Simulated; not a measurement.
```cif
data_structure
_symmetry_space_group_name_H-M 'P 1'
_symmetry_Int_Tables_number 1
_cell_length_a 4.8579
_cell_length_b 4.8579
_cell_length_c 10.0956
_cell_angle_alpha 90.000
_cell_angle_beta 90.000
_cell_angle_gamma 90.000
_cell_volume 238.25
loop_
_atom_site_label
_atom_site_type_symbol
_atom_site_fract_x
_atom_site_fract_y
_atom_site_fract_z
_atom_site_occupancy
Cs1 Cs 0.00000 0.50000 0.67948 1
Cs2 Cs 0.50000 0.00000 0.32052 1
Na1 Na 0.00000 0.00000 0.00000 1
Br1 Br 0.50000 0.50000 0.00000 1
Br2 Br 0.00000 0.50000 0.32309 1
Br3 Br 0.50000 0.00000 0.67691 1
```

Space group P-4m2; a cell that goes back to a database of computed crystals (as listed there, or changed since), not necessarily the ambient phase; started from the Hf2CuSb3-115 prototype, which need not be the ambient phase.

Level of theory: DFT, r2SCAN+rVV10, plane waves, PAW.

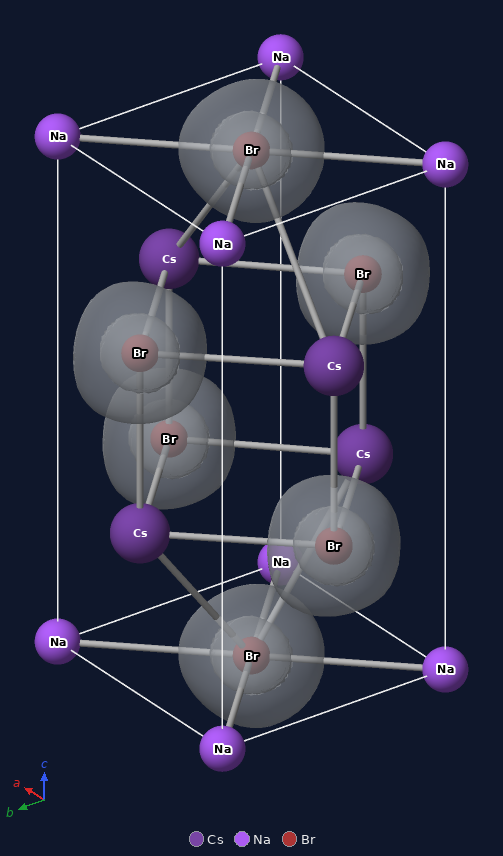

Cs₂NaBr₃. Isosurface of the ELF at 0.8 (grey), seen at an oblique angle. Core shells and regions of very low density are left out. Sticks mark near contacts.

Core electrons are frozen (PAW), and the valence fields are smoothed inside the atomic spheres.

**What do the ELF domains correspond to?**

The surface consists of three regions wrapped around Br (the valence shell of each), counted in one cell of 6 atoms. Any copies at cell faces, edges or corners count once. Along the contacts the grid gives the following. Na–Br (3.44 Å): the ELF is about 0.55 at the midpoint (a closed-shell, largely ionic contact). Cs–Br (3.44 Å): the ELF is about 0.05 at the midpoint: a largely ionic contact.

The r2SCAN+rVV10 relaxation behind this (6 atoms in its input) took 1.7 min (wall time) on 2 threads of AMD EPYC 7R13 (Zen 3), with a peak memory of 1.3 GiB. The command was `dft run input.yaml --threads 2 --pin off --max-ram 20275MiB --backend cpu --events-out ev --progress --plain --runs-dir out`. The host was shared, so the time is rough. The program was a development build.
